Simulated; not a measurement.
## Single-point calculation, with input and output: S

S (Fd-3m, 2 atoms in the cell), set up with DFT, PBEsol, all-electron datasets made for the crystal.

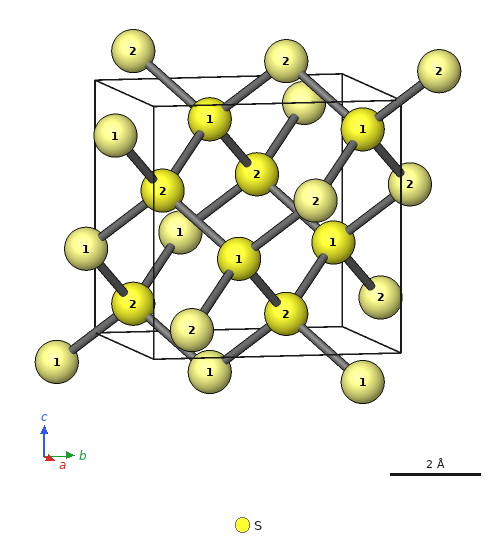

**Figure 1.** The structure (ball-and-stick view of the cell 4 times as large as that of the calculation, set on its symmetry axes, seen slightly off an axis; neighbours outside the cell are drawn fainter; atoms are numbered from 1 in the order of the input). An atom can appear more than once, as a periodic image. Near neighbours in the periodic cell (some may lie outside the picture): S has 4 S at 2.46 Å.

Input file
```yaml
crystal:
  lattice:
    - [0.0, 2.8407323546, 2.8407323546]
    - [2.8407323546, 0.0, 2.8407323546]
    - [2.8407323546, 2.8407323546, 0.0]
  atoms:
    - { symbol: S, position: [-0.125, -0.125, -0.125] }
    - { symbol: S, position: [0.125, 0.125, 0.125] }
kpoints:
  mp_grid: { grid: [13, 13, 13] }
scf:
  occupations: { method: fermi_dirac, width: 0.3 }
  n_extra_bands: 0
  max_iter: 50
hamiltonian:
  xc: pbesol
  pseudopotentials: { kind: all_electron, datasets: crystal }
output:
  forces: true
  stress: true
  eigenvalues: true
```

Run as:
```bash
dft run input.yaml --threads 1 --pin off --max-ram 2048MiB --backend cpu --events-out ev --progress --plain --runs-dir out
```

Log
```
Error: inconsistent input (scf.n_extra_bands, scf.occupations.method): n_bands = 6 leaves no empty band above the 6 bands per channel that the deck's 12 electrons occupy, and the occupations search for the Fermi level (a smearing at a finite width, or tetrahedra): a level found among occupied bands alone can fill a metal as an insulator; raise scf.n_extra_bands until at least 7 bands are solved (omitted, it auto-derives to 11) (see scf.n_extra_bands in the input reference)
```

Outcome

- outcome: refused by the program
- space group (tolerance 0.01 Å): Fd-3m (227)
- hardware: 1 thread of Arm Neoverse V1, 112 GiB of memory available, shared host

Diagnosis

This input holds a deliberate fault: too few bands (`scf.n_extra_bands` and `scf.occupations`). Smearing needs empty bands above the Fermi level. The program refused the input: “inconsistent input (scf.n_extra_bands, scf.occupations.method): n_bands = 6 leaves no empty band above the 6 bands per channel that the deck's 12 electrons occupy, and the occupations search for the Fermi level (a smearing at a finite width, or tetrahedra): a level found among occupied bands alone can fill a metal as an insulator …”

The run behind this (2 atoms in its input) lasted 0.17 s of wall time on one thread of Arm Neoverse V1. The machine was shared with other jobs. The program was a development build.
